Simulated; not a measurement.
# B2H4SSi: an energy map over bond length B1–Si2 and bond length B1–H6

Aim: map the energy of B2H4SSi, SMILES B[SiH]1BS1 over two coordinates, and find its wells, ridges and stiffness.

The runs use an electronic-structure code; RHF-MP2, frozen core/def2-TZVP.

**1. The system as given**

SMILES `B[SiH]1BS1`, 8 atoms, charge 0, spin multiplicity 1.

Atoms are counted from 1 here; the program's logs count them from 0.

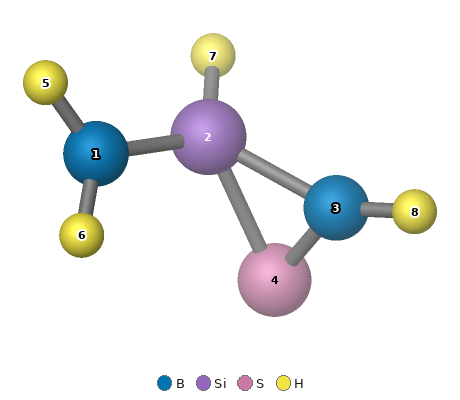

Start geometry, drawn with boron blue, silicon purple, sulfur pink, hydrogen yellow; atoms are numbered from 1 in the order of the file.

Geometry (Å):

```mol
B2H4SSi
  3D, bonds by distance, orders not assigned

  8  8  0  0  0  0  0  0  0  0999 V2000
   -0.3782    1.6325   -0.0647 B   0  0
    0.6812   -0.0167   -0.1486 Si  0  0
   -0.1754   -1.7207    0.4355 B   0  0
   -0.2471   -1.7059   -1.3139 S   0  0
    0.0978    2.6641    0.3689 H   0  0
   -1.5554    1.5912   -0.3604 H   0  0
    2.1757   -0.0339   -0.2954 H   0  0
   -0.5065   -2.4677    1.3225 H   0  0
  1  2  8  0
  1  5  8  0
  1  6  8  0
  2  3  8  0
  2  4  8  0
  2  7  8  0
  3  4  8  0
  3  8  8  0
M  END
```

This geometry comes from a loose relaxation at PBE in a small basis, which is not shown.

**2. Relaxing the molecule**

File input.yaml:

```yaml
crystal:
  periodic: [false, false, false]
  atoms:
    - { symbol: B, position_ang: [-0.378214, 1.63249, -0.064671] }
    - { symbol: Si, position_ang: [0.681202, -0.016709, -0.14856] }
    - { symbol: B, position_ang: [-0.17539, -1.720726, 0.435499] }
    - { symbol: S, position_ang: [-0.247055, -1.70589, -1.313854] }
    - { symbol: H, position_ang: [0.097814, 2.66412, 0.368949] }
    - { symbol: H, position_ang: [-1.555411, 1.591201, -0.360375] }
    - { symbol: H, position_ang: [2.175723, -0.033894, -0.295372] }
    - { symbol: H, position_ang: [-0.50647, -2.467692, 1.322485] }
basis:
  gaussian: { orbitals: def2-TZVP }
hamiltonian:
  xc: hf
output:
  forces: true
correlation:
  method: mp2
relax:
  f_tol: 0.003
  max_steps: 120
```

Launch:

```console
dft run input.yaml --threads 1 --pin off --max-ram 2560MiB --backend cpu --events-out ev --progress --plain --runs-dir out
```

The program printed:

```text
Warning: RAYON_NUM_THREADS=1 ignored (pool sized by the plan → 1); use --threads N
The last accepted step is kept in <dir> (removed where the run ends without a failure and the disk answers)
Engine: dft, aarch64-unknown-linux-gnu
Functional definition: HF
  exchange = exact_x
  correlation = 0
these checks for a lower state are left out or cut short: cluster_reference
1133 factors; integrals over basis functions are off by at most 4.0e-4 eV
mean field evaluation 1: about -20084.4557 eV, gradient 1.7e1 eV
mean field evaluation 2: about -20084.8345 eV, gradient 1.7e1 eV
mean field evaluation 4: about -20086.5463 eV, gradient 2.8e0 eV
mean field evaluation 8: about -20086.5877 eV, gradient 3.1e-1 eV
mean field evaluation 16: about -20086.5894 eV, gradient 2.5e-6 eV
mean field -20086.58942442 eV, -738.1685461681 hartree, gradient 2.5e-6 eV, S^2 0.000000; 0 other end points of the search recorded, 0 dependent functions left out
12 core orbitals not correlated: weight in the atoms' cores, before any rotation towards them, 1.000 or more for the frozen orbitals, at most 0.000 for the correlated occupied ones
reference -20086.58942442 eV, -738.1685461681 hartree; 10, 10 occupied and 138, 138 virtual orbitals, 1133 factors
second order -12.86278651 eV of doubles, -0.00000000 eV of singles
the calculation of the forces begins
relax step   1: F+E_penalty+E_count = -20099.45221093 eV  Δ(F+E_penalty+E_count) = +0.000e0 eV  max|allowed force component| = 8.273e-1 eV/Å  Δτ_max = 0.0000 Å  (62 SCF iters, accepted)
these checks for a lower state are left out or cut short: starts, cluster_reference, orbital_swaps, neighbouring_geometries, increment
1133 factors; integrals over basis functions are off by at most 3.8e-4 eV
mean field -20086.65523962 eV, -738.1709648322 hartree, gradient 1.5e-6 eV, S^2 0.000000; 0 other end points of the search recorded, 0 dependent functions left out
12 core orbitals not correlated: weight in the atoms' cores, before any rotation towards them, 1.000 or more for the frozen orbitals, at most 0.000 for the correlated occupied ones
reference -20086.65523962 eV, -738.1709648322 hartree; 10, 10 occupied and 138, 138 virtual orbitals, 1133 factors
second order -12.84010421 eV of doubles, -0.00000000 eV of singles
the calculation of the forces begins
relax step   2: F+E_penalty+E_count = -20099.49534383 eV  Δ(F+E_penalty+E_count) = -4.313e-2 eV  max|allowed force component| = 4.010e-1 eV/Å  Δτ_max = 0.0334 Å  (64 SCF iters, accepted)
these checks for a lower state are left out or cut short: starts, cluster_reference, orbital_swaps, neighbouring_geometries, increment
1133 factors; integrals over basis functions are off by at most 3.7e-4 eV
mean field evaluation 32: about -20086.1804 eV, gradient 2.7e0 eV
mean field -20086.67807414 eV, -738.1718039851 hartree, gradient 1.5e-6 eV, S^2 0.000000; 0 other end points of the search recorded, 0 dependent functions left out
12 core orbitals not correlated: weight in the atoms' cores, before any rotation towards them, 1.000 or more for the frozen orbitals, at most 0.000 for the correlated occupied ones
reference -20086.67807414 eV, -738.1718039851 hartree; 10, 10 occupied and 138, 138 virtual orbitals, 1133 factors
second order -12.82222337 eV of doubles, -0.00000000 eV of singles
the calculation of the forces begins
relax step   3: F+E_penalty+E_count = -20099.50029751 eV  Δ(F+E_penalty+E_count) = -4.954e-3 eV  max|allowed force component| = 1.698e-1 eV/Å  Δτ_max = 0.0274 Å  (65 SCF iters, accepted)
these checks for a lower state are left out or cut short: starts, cluster_reference, orbital_swaps, neighbouring_geometries, increment
1133 factors; integrals over basis functions are off by at most 3.7e-4 eV
mean field -20086.68422642 eV, -738.1720300773 hartree, gradient 1.5e-6 eV, S^2 0.000000; 0 other end points of the search recorded, 0 dependent functions left out
12 core orbitals not correlated: weight in the atoms' cores, before any rotation towards them, 1.000 or more for the frozen orbitals, at most 0.000 for the correlated occupied ones
reference -20086.68422642 eV, -738.1720300773 hartree; 10, 10 occupied and 138, 138 virtual orbitals, 1133 factors
second order -12.81600545 eV of doubles, -0.00000000 eV of singles
the calculation of the forces begins
relax step   4: F+E_penalty+E_count = -20099.50023186 eV  Δ(F+E_penalty+E_count) = +6.564e-5 eV  max|allowed force component| = 2.326e-1 eV/Å  Δτ_max = 0.0742 Å  (64 SCF iters, rejected (line search))
these checks for a lower state are left out or cut short: starts, cluster_reference, orbital_swaps, neighbouring_geometries, increment
1133 factors; integrals over basis functions are off by at most 3.7e-4 eV
mean field evaluation 64: about -20086.6847 eV, gradient 9.9e-4 eV
mean field -20086.68473351 eV, -738.1720487126 hartree, gradient 1.5e-6 eV, S^2 0.000000; 0 other end points of the search recorded, 0 dependent functions left out
12 core orbitals not correlated: weight in the atoms' cores, before any rotation towards them, 1.000 or more for the frozen orbitals, at most 0.000 for the correlated occupied ones
reference -20086.68473351 eV, -738.1720487126 hartree; 10, 10 occupied and 138, 138 virtual orbitals, 1133 factors
second order -12.81896263 eV of doubles, -0.00000000 eV of singles
the calculation of the forces begins
relax step   5: F+E_penalty+E_count = -20099.50369614 eV  Δ(F+E_penalty+E_count) = -3.399e-3 eV  max|allowed force component| = 3.252e-2 eV/Å  Δτ_max = 0.0369 Å  (64 SCF iters, accepted)
these checks for a lower state are left out or cut short: starts, cluster_reference, orbital_swaps, neighbouring_geometries, increment
1133 factors; integrals over basis functions are off by at most 3.7e-4 eV
mean field -20086.68451823 eV, -738.1720408010 hartree, gradient 1.5e-6 eV, S^2 0.000000; 0 other end points of the search recorded, 0 dependent functions left out
12 core orbitals not correlated: weight in the atoms' cores, before any rotation towards them, 1.000 or more for the frozen orbitals, at most 0.000 for the correlated occupied ones
reference -20086.68451823 eV, -738.1720408010 hartree; 10, 10 occupied and 138, 138 virtual orbitals, 1133 factors
second order -12.81925503 eV of doubles, -0.00000000 eV of singles
the calculation of the forces begins
relax step   6: F+E_penalty+E_count = -20099.50377326 eV  Δ(F+E_penalty+E_count) = -7.712e-5 eV  max|allowed force component| = 1.277e-2 eV/Å  Δτ_max = 0.0049 Å  (64 SCF iters, accepted)
these checks for a lower state are left out or cut short: starts, cluster_reference, orbital_swaps, neighbouring_geometries, increment
1133 factors; integrals over basis functions are off by at most 3.7e-4 eV
mean field -20086.68446929 eV, -738.1720390026 hartree, gradient 1.5e-6 eV, S^2 0.000000; 0 other end points of the search recorded, 0 dependent functions left out
12 core orbitals not correlated: weight in the atoms' cores, before any rotation towards them, 1.000 or more for the frozen orbitals, at most 0.000 for the correlated occupied ones
reference -20086.68446929 eV, -738.1720390026 hartree; 10, 10 occupied and 138, 138 virtual orbitals, 1133 factors
second order -12.81934175 eV of doubles, -0.00000000 eV of singles
the calculation of the forces begins
mean field evaluation 96: about -20086.6845 eV, gradient 1.5e-6 eV
relax step   7: F+E_penalty+E_count = -20099.50381103 eV  Δ(F+E_penalty+E_count) = -3.777e-5 eV  max|allowed force component| = 1.666e-2 eV/Å  Δτ_max = 0.0066 Å  (64 SCF iters, accepted)
these checks for a lower state are left out or cut short: starts, cluster_reference, orbital_swaps, neighbouring_geometries, increment
1133 factors; integrals over basis functions are off by at most 3.7e-4 eV
mean field -20086.68464562 eV, -738.1720454825 hartree, gradient 1.5e-6 eV, S^2 0.000000; 0 other end points of the search recorded, 0 dependent functions left out
12 core orbitals not correlated: weight in the atoms' cores, before any rotation towards them, 1.000 or more for the frozen orbitals, at most 0.000 for the correlated occupied ones
reference -20086.68464562 eV, -738.1720454825 hartree; 10, 10 occupied and 138, 138 virtual orbitals, 1133 factors
second order -12.81921477 eV of doubles, -0.00000000 eV of singles
the calculation of the forces begins
relax step   8: F+E_penalty+E_count = -20099.50386039 eV  Δ(F+E_penalty+E_count) = -4.935e-5 eV  max|allowed force component| = 4.690e-3 eV/Å  Δτ_max = 0.0052 Å  (64 SCF iters, accepted)
these checks for a lower state are left out or cut short: starts, cluster_reference, orbital_swaps, neighbouring_geometries, increment
1133 factors; integrals over basis functions are off by at most 3.7e-4 eV
mean field -20086.68449758 eV, -738.1720400424 hartree, gradient 1.5e-6 eV, S^2 0.000000; 0 other end points of the search recorded, 0 dependent functions left out
12 core orbitals not correlated: weight in the atoms' cores, before any rotation towards them, 1.000 or more for the frozen orbitals, at most 0.000 for the correlated occupied ones
reference -20086.68449758 eV, -738.1720400424 hartree; 10, 10 occupied and 138, 138 virtual orbitals, 1133 factors
second order -12.81936604 eV of doubles, -0.00000000 eV of singles
the calculation of the forces begins
relax step   9: F+E_penalty+E_count = -20099.50386363 eV  Δ(F+E_penalty+E_count) = -3.238e-6 eV  max|allowed force component| = 4.025e-3 eV/Å  Δτ_max = 0.0018 Å  (64 SCF iters, accepted)
these checks for a lower state are left out or cut short: starts, cluster_reference, orbital_swaps, neighbouring_geometries, increment
1133 factors; integrals over basis functions are off by at most 3.7e-4 eV
mean field evaluation 128: about -20086.6846 eV, gradient 7.9e-6 eV
mean field -20086.68463508 eV, -738.1720450955 hartree, gradient 1.5e-6 eV, S^2 0.000000; 0 other end points of the search recorded, 0 dependent functions left out
12 core orbitals not correlated: weight in the atoms' cores, before any rotation towards them, 1.000 or more for the frozen orbitals, at most 0.000 for the correlated occupied ones
reference -20086.68463508 eV, -738.1720450955 hartree; 10, 10 occupied and 138, 138 virtual orbitals, 1133 factors
second order -12.81923406 eV of doubles, -0.00000000 eV of singles
the calculation of the forces begins
relax step  10: F+E_penalty+E_count = -20099.50386915 eV  Δ(F+E_penalty+E_count) = -5.519e-6 eV  max|allowed force component| = 1.072e-3 eV/Å  Δτ_max = 0.0019 Å  (64 SCF iters, accepted)
these checks for a lower state are left out or cut short: cluster_reference
1133 factors; integrals over basis functions are off by at most 3.7e-4 eV
mean field evaluation 160: about -20086.6846 eV, gradient 2.3e-6 eV
mean field -20086.68463508 eV, -738.1720450955 hartree, gradient 1.5e-6 eV, S^2 0.000000; 2 other end points of the search recorded, 0 dependent functions left out
12 core orbitals not correlated: weight in the atoms' cores, before any rotation towards them, 1.000 or more for the frozen orbitals, at most 0.000 for the correlated occupied ones
reference -20086.68463508 eV, -738.1720450955 hartree; 10, 10 occupied and 138, 138 virtual orbitals, 1133 factors
second order -12.81923406 eV of doubles, -0.00000000 eV of singles
the calculation of the forces begins
Total energy: -20099.50386915 eV, -738.6431432580 hartree
Atom 0 at    -0.374417     1.641099    -0.065293 Å, force    -0.000241    -0.000317    -0.000171 eV/Å
Atom 1 at     0.663331    -0.047838    -0.099900 Å, force     0.001072    -0.000073     0.000752 eV/Å
Atom 2 at    -0.164697    -1.739988     0.458177 Å, force     0.000248    -0.001000     0.000043 eV/Å
Atom 3 at    -0.250016    -1.667214    -1.286959 Å, force    -0.001015     0.000171     0.000330 eV/Å
Atom 4 at     0.111089     2.666345     0.300112 Å, force    -0.000492    -0.000434    -0.000590 eV/Å
Atom 5 at    -1.529923     1.616335    -0.352616 Å, force     0.000679     0.000420     0.000159 eV/Å
Atom 6 at     2.127571    -0.000934    -0.288585 Å, force    -0.000551     0.000361     0.000405 eV/Å
Atom 7 at    -0.490740    -2.524905     1.279165 Å, force     0.000299     0.000873    -0.000928 eV/Å
Dipole moment:     0.053158     0.147948     0.062626 e Å
Checks for a lower state left out: cluster_reference
```

It took 3.5 min on 1 thread of Arm Neoverse N1, shared host; peak memory 0.47 GiB.

The steps of the relaxation:

```
step  energy from step 1 (eV)  largest force component (eV/Å)
   1                   0.0000                          0.8273
   2                  -0.0431                          0.4010
   3                  -0.0481                          0.1698
   4                  -0.0480                          0.2326
   5                  -0.0515                          0.0325
   6                  -0.0516                          0.0128
   7                  -0.0516                          0.0167
   8                  -0.0516                          0.0047
   9                  -0.0517                          0.0040
  10                  -0.0517                          0.0011
```

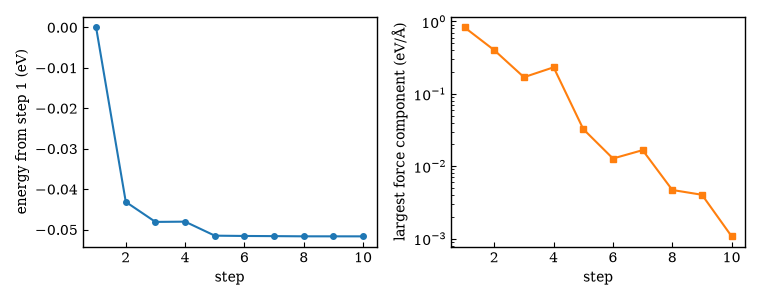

Energy and force, step by step.

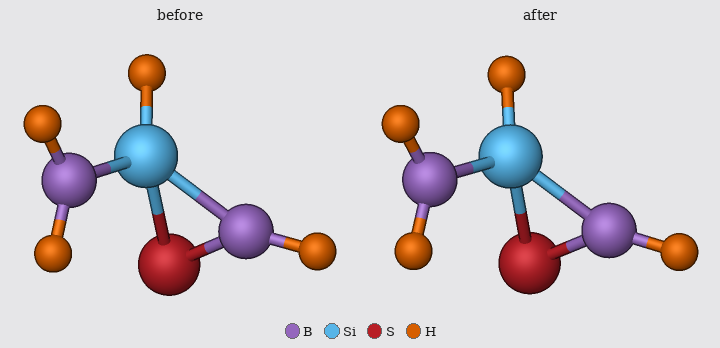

Before and after, at one scale.

Distances of close pairs at the start and the end, largest changes first:

```
  bond  before (Å)  after (Å)  change (Å)
Si2–S4       2.252      2.206      -0.046
Si2–B3       1.995      1.965      -0.030
Si2–H7       1.502      1.477      -0.025
 B1–H5       1.216      1.192      -0.024
 B3–H8       1.206      1.182      -0.024
 B1–H6       1.214      1.191      -0.024
B1–Si2       1.962      1.983      +0.021
 B3–S4       1.751      1.749      -0.002
```

**3. Plan of the scan**

- bond length B1–Si2: 11 values from 1.705 to 2.776 Å
- bond length B1–H6: 11 values from 1.048 to 1.489 Å

Nothing else is relaxed (all other coordinates rigid). Energies count from the relaxed molecule at the same level.

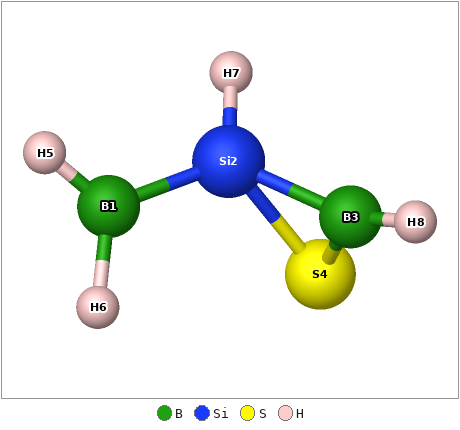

The geometry at bond length B1–Si2 = 1.919 Å, bond length B1–H6 = 1.445 Å.

Below, 3 of the grid's runs; all are launched alike.

**4. Point bond length B1–Si2 = 1.919 Å, bond length B1–H6 = 1.445 Å**

File input.yaml:

```yaml
crystal:
  periodic: [false, false, false]
  atoms:
    - { symbol: B, position_ang: [-0.374417, 1.641099, -0.065293] }
    - { symbol: Si, position_ang: [0.630051, 0.006326, -0.09879] }
    - { symbol: B, position_ang: [-0.197977, -1.685824, 0.459287] }
    - { symbol: S, position_ang: [-0.283296, -1.613051, -1.285849] }
    - { symbol: H, position_ang: [0.111089, 2.666345, 0.300112] }
    - { symbol: H, position_ang: [-1.776412, 1.611052, -0.413907] }
    - { symbol: H, position_ang: [2.094291, 0.05323, -0.287475] }
    - { symbol: H, position_ang: [-0.52402, -2.470741, 1.280275] }
basis:
  gaussian: { orbitals: def2-TZVP }
hamiltonian:
  xc: hf
output:
  forces: true
correlation:
  method: mp2
```

Launch:

```console
dft run input.yaml --threads 1 --pin off --max-ram 2560MiB --backend cpu --events-out ev --progress --plain --runs-dir out
```

The program printed:

```text
Warning: RAYON_NUM_THREADS=1 ignored (pool sized by the plan → 1); use --threads N
Engine: dft, aarch64-unknown-linux-gnu
Functional definition: HF
  exchange = exact_x
  correlation = 0
1033 factors; integrals over basis functions are off by at most 1.0e-3 eV
mean field evaluation 1: about -20084.1048 eV, gradient 1.7e1 eV
mean field evaluation 2: about -20084.3462 eV, gradient 1.7e1 eV
mean field evaluation 4: about -20086.0203 eV, gradient 2.6e0 eV
mean field evaluation 8: about -20086.0513 eV, gradient 2.8e-1 eV
mean field evaluation 16: about -20086.0526 eV, gradient 2.1e-6 eV
mean field -20086.05264015 eV, -738.1488197101 hartree, gradient 2.1e-6 eV, S^2 0.000000; 0 other end points of the search recorded, 0 dependent functions left out
12 core orbitals not correlated: weight in the atoms' cores, before any rotation towards them, 1.000 or more for the frozen orbitals, at most 0.000 for the correlated occupied ones
reference -20086.05264015 eV, -738.1488197101 hartree; 10, 10 occupied and 138, 138 virtual orbitals, 1033 factors
second order -12.88348504 eV of doubles, -0.00000000 eV of singles
the calculation of the forces begins
Total energy: -20098.93612519 eV, -738.6222790524 hartree
Atom 0 at    -0.374417     1.641099    -0.065293 Å, force    -3.627146     0.724704    -0.764498 eV/Å
Atom 1 at     0.630051     0.006326    -0.098790 Å, force     0.463886    -0.824119    -0.110155 eV/Å
Atom 2 at    -0.197977    -1.685824     0.459287 Å, force    -0.069440    -0.085680    -0.079013 eV/Å
Atom 3 at    -0.283296    -1.613051    -1.285849 Å, force     0.024385    -0.006212     0.095823 eV/Å
Atom 4 at     0.111089     2.666345     0.300112 Å, force    -0.166293     0.068375    -0.018754 eV/Å
Atom 5 at    -1.776412     1.611052    -0.413907 Å, force     3.355259     0.099649     0.850758 eV/Å
Atom 6 at     2.094291     0.053230    -0.287475 Å, force     0.003147     0.001480     0.011651 eV/Å
Atom 7 at    -0.524020    -2.470741     1.280275 Å, force     0.016202     0.021803     0.014188 eV/Å
Dipole moment:     0.115797     0.094418     0.070576 e Å
```

Run time: 16 s. Hardware: 1 thread of Arm Neoverse N1, shared host; peak memory 0.4 GiB.

Energy on the map's scale: 0.57 eV.

**5. The run at bond length B1–Si2 = 2.026 Å, bond length B1–H6 = 1.180 Å**

File input.yaml:

```yaml
crystal:
  periodic: [false, false, false]
  atoms:
    - { symbol: B, position_ang: [-0.374417, 1.641099, -0.065293] }
    - { symbol: Si, position_ang: [0.686059, -0.084826, -0.100658] }
    - { symbol: B, position_ang: [-0.14197, -1.776976, 0.457419] }
    - { symbol: S, position_ang: [-0.227288, -1.704203, -1.287717] }
    - { symbol: H, position_ang: [0.111089, 2.666345, 0.300112] }
    - { symbol: H, position_ang: [-1.519299, 1.616562, -0.349974] }
    - { symbol: H, position_ang: [2.150298, -0.037922, -0.289343] }
    - { symbol: H, position_ang: [-0.468013, -2.561893, 1.278407] }
basis:
  gaussian: { orbitals: def2-TZVP }
hamiltonian:
  xc: hf
output:
  forces: true
correlation:
  method: mp2
```

Launch:

```console
dft run input.yaml --threads 1 --pin off --max-ram 2560MiB --backend cpu --events-out ev --progress --plain --runs-dir out
```

The program printed:

```text
Warning: RAYON_NUM_THREADS=1 ignored (pool sized by the plan → 1); use --threads N
Engine: dft, aarch64-unknown-linux-gnu
Functional definition: HF
  exchange = exact_x
  correlation = 0
1032 factors; integrals over basis functions are off by at most 1.0e-3 eV
mean field evaluation 1: about -20084.7629 eV, gradient 1.7e1 eV
mean field evaluation 2: about -20084.9995 eV, gradient 1.7e1 eV
mean field evaluation 4: about -20086.6596 eV, gradient 2.5e0 eV
mean field evaluation 8: about -20086.6887 eV, gradient 2.6e-1 eV
mean field evaluation 16: about -20086.6899 eV, gradient 1.9e-6 eV
mean field -20086.68987393 eV, -738.1722376197 hartree, gradient 1.9e-6 eV, S^2 0.000000; 1 other end points of the search recorded, 0 dependent functions left out
12 core orbitals not correlated: weight in the atoms' cores, before any rotation towards them, 1.000 or more for the frozen orbitals, at most 0.000 for the correlated occupied ones
reference -20086.68987393 eV, -738.1722376197 hartree; 10, 10 occupied and 138, 138 virtual orbitals, 1032 factors
second order -12.79966569 eV of doubles, -0.00000000 eV of singles
the calculation of the forces begins
Total energy: -20099.48953963 eV, -738.6426166579 hartree
Atom 0 at    -0.374417     1.641099    -0.065293 Å, force     0.544330    -0.429401     0.053318 eV/Å
Atom 1 at     0.686059    -0.084826    -0.100658 Å, force    -0.323782     0.416301     0.040647 eV/Å
Atom 2 at    -0.141970    -1.776976     0.457419 Å, force     0.031451     0.039787     0.035302 eV/Å
Atom 3 at    -0.227288    -1.704203    -1.287717 Å, force    -0.003535     0.012862    -0.038095 eV/Å
Atom 4 at     0.111089     2.666345     0.300112 Å, force     0.024328    -0.019815    -0.002008 eV/Å
Atom 5 at    -1.519299     1.616562    -0.349974 Å, force    -0.259409    -0.033918    -0.073545 eV/Å
Atom 6 at     2.150298    -0.037922    -0.289343 Å, force    -0.006460     0.020585    -0.008898 eV/Å
Atom 7 at    -0.468013    -2.561893     1.278407 Å, force    -0.006923    -0.006402    -0.006720 eV/Å
Dipole moment:     0.048753     0.166414     0.063384 e Å
```

Run time: 16 s. Hardware: 1 thread of Arm Neoverse N1, shared host; peak memory 0.4 GiB.

On the map this point reads 0.014 eV.

(Continued in part 2 of 2.)
